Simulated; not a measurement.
```yaml
atoms:
  - { symbol: F, position_ang: [-2.0767, -0.4700, 0.8548] }
  - { symbol: Si, position_ang: [-0.6223, -0.1458, 0.2611] }
  - { symbol: Si, position_ang: [1.0793, -0.5780, 1.7760] }
  - { symbol: C, position_ang: [-0.5165, 1.1650, -1.0183] }
  - { symbol: C, position_ang: [-0.4101, -0.2946, -1.5553] }
  - { symbol: H, position_ang: [0.9323, 0.2546, 2.9980] }
  - { symbol: H, position_ang: [2.3529, -0.2320, 1.0907] }
  - { symbol: H, position_ang: [1.0988, -2.0126, 2.1630] }
  - { symbol: H, position_ang: [-1.4229, 1.6961, -1.2938] }
  - { symbol: H, position_ang: [0.3710, 1.7829, -1.1096] }
  - { symbol: H, position_ang: [0.5440, -0.5879, -1.9812] }
  - { symbol: H, position_ang: [-1.2529, -0.6329, -2.1511] }
```

Geometry: PBE0-D4/def2-TZVP.

Method: RKS PBE0-D4/def2-TZVPP.

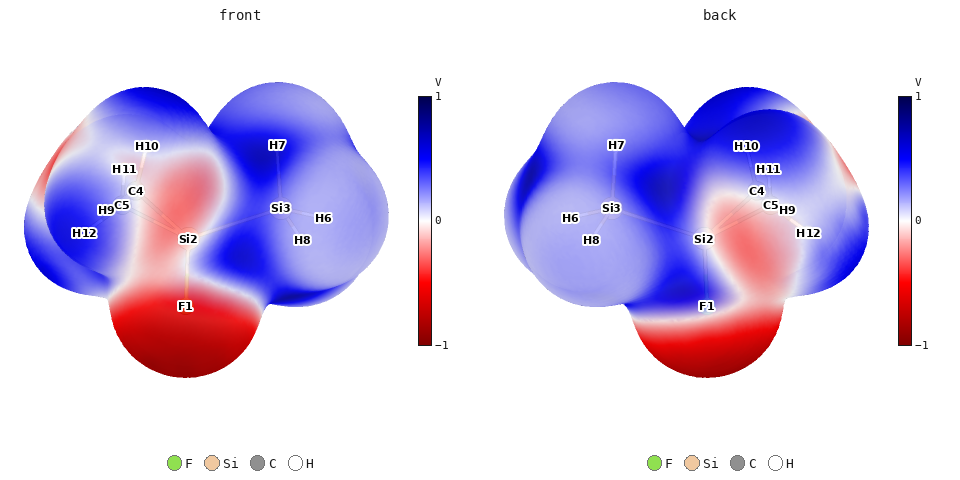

C$_{2}$H$_{7}$FSi$_{2}$ (SMILES F[Si]1([SiH3])CC1). The molecular electrostatic potential painted on the density surface at 0.001 e/bohr³, seen from the front and from behind; red is negative and blue positive.

**Where is the surface potential most negative and most positive?**

The most negative region (about −0.9 V, or −21 kcal/mol for a unit charge) lies over F1, the most positive (about +0.7 V, or +16 kcal/mol for a unit charge) over Si2 and Si3.

Cost: the PBE0-D4/def2-TZVPP single point behind this (12 atoms in its input) took 4.1 s on 4 threads of Arm Neoverse V1. Launch command: `dft run in.yaml --threads 4 --pin off --events-out ev --progress --plain --max-ram 10444MiB`. The host was shared with other jobs. The program was a development build.
